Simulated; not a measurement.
## Electronic structure of ClH4NSi···H2O···HF in real space

```yaml
atoms:
  - { symbol: Si, position_ang: [-1.3531, -0.5509, 0.2505] }
  - { symbol: N, position_ang: [0.1865, -0.5868, 1.1498] }
  - { symbol: H, position_ang: [-1.4586, -1.5605, -0.8276] }
  - { symbol: H, position_ang: [-2.4278, -0.7196, 1.2631] }
  - { symbol: Cl, position_ang: [-1.6565, 1.3211, -0.6346] }
  - { symbol: H, position_ang: [1.3737, 0.6110, -1.2421] }
  - { symbol: O, position_ang: [1.0673, -0.2342, -1.6101] }
  - { symbol: H, position_ang: [1.0586, 1.5266, 0.8402] }
  - { symbol: F, position_ang: [1.6469, 2.0471, 0.3681] }
  - { symbol: H, position_ang: [0.1577, -0.9397, 2.1031] }
  - { symbol: H, position_ang: [0.9764, -0.9568, 0.6243] }
  - { symbol: H, position_ang: [0.4291, 0.0426, -2.2847] }
```

Not at a stationary point (largest force 1.3 eV/Å).

The calculation used RKS B3LYP-D4/def2-SVP.

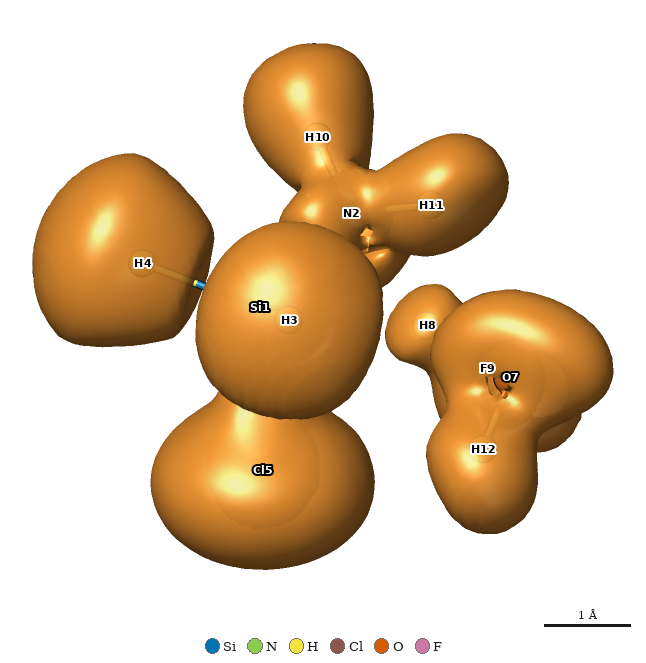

Figure 1. Isosurface of the ELF at 0.75 (orange), seen at an oblique angle. Only the valence region is drawn (cores and ρ < 0.01 e/Å³ removed).

> What do the ELF domains correspond to?

At this value the surface marks out two regions around hydrogen nuclei, one region on Cl in which the atom's valence shell and bonds are merged, one joined region spread over several atoms (F, H), in which their bonds and any lone pairs are merged, one joined region spread over several atoms (H, N), in which their bonds and any lone pairs are merged and one joined region spread over several atoms (H, O), in which their bonds and any lone pairs are merged. Along the contacts the grid gives the following. N2···H8 (2.31 Å): the ELF dips to about 0.05 between them (by its geometry a hydrogen bond between the two molecules, with no shared pair). Si–N (1.78 Å): the ELF peaks at about 0.95 between the atoms; a polar covalent bond.

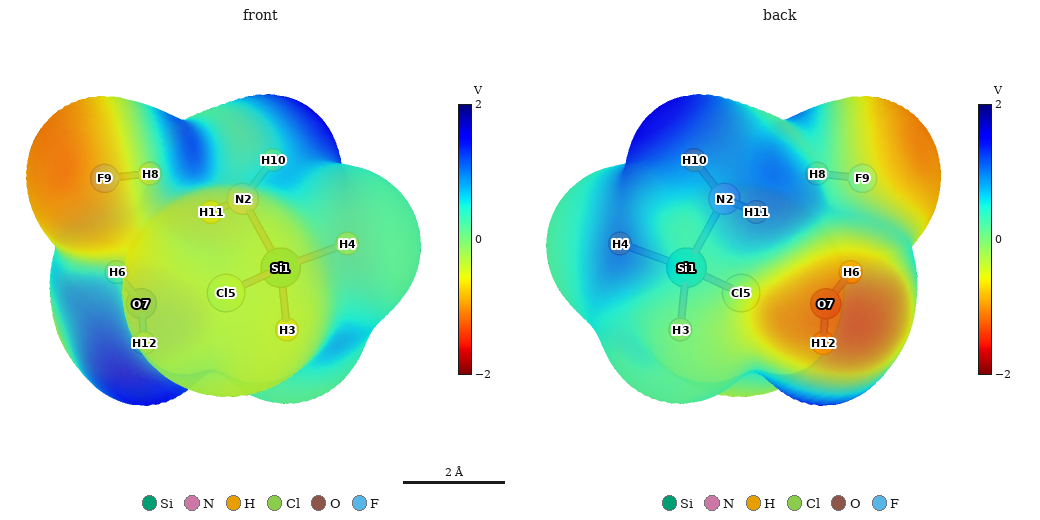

Figure 2. The electrostatic potential painted on the density surface at 0.001 e/bohr³, seen from the front and from behind; the colour scale runs from red (negative) to blue (positive).

> Describe the electrostatic potential map.

The most negative region (about −1.3 V) lies over O7, the most positive (about +1.6 V) over H10 and H12. O7 is a likely acceptor of a hydrogen bond.

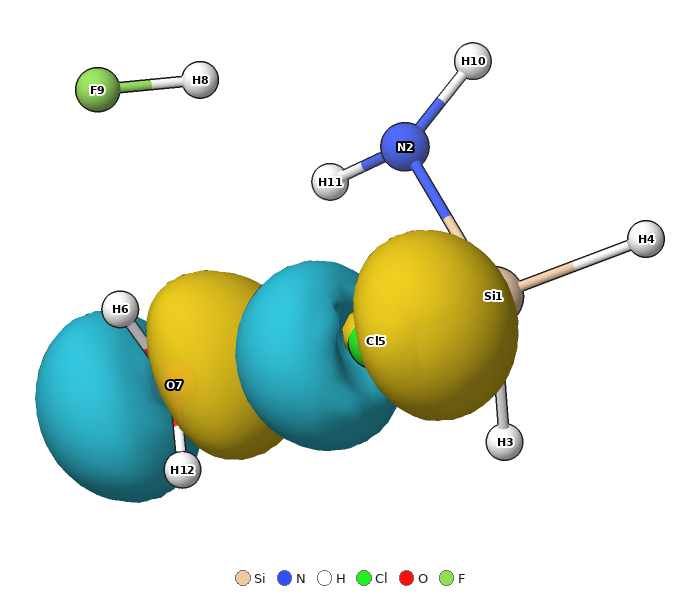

Figure 3. The HOMO−1 at ±0.15 Å⁻³ᐟ² (yellow and cyan are the two phases), seen at a tilt.

> Where does this orbital lie, and at what energy?

By Hirshfeld shares it lies mainly on O7 (about 55 %) and Cl5 (about 35 %); largely a combination of lone pairs on O7 and Cl5. Its energy is −8.30 eV.

The B3LYP-D4/def2-SVP relaxation behind this (12 atoms in its input) needed 41 s on 2 threads of Intel Xeon 6975P-C (Granite Rapids), with a peak memory of 0.28 GiB. The command was `dft run input.yaml --threads 2 --pin off --max-ram 3072MiB --backend cpu --events-out ev --progress --plain --runs-dir out`. The host was shared with other jobs. The program was a development build.
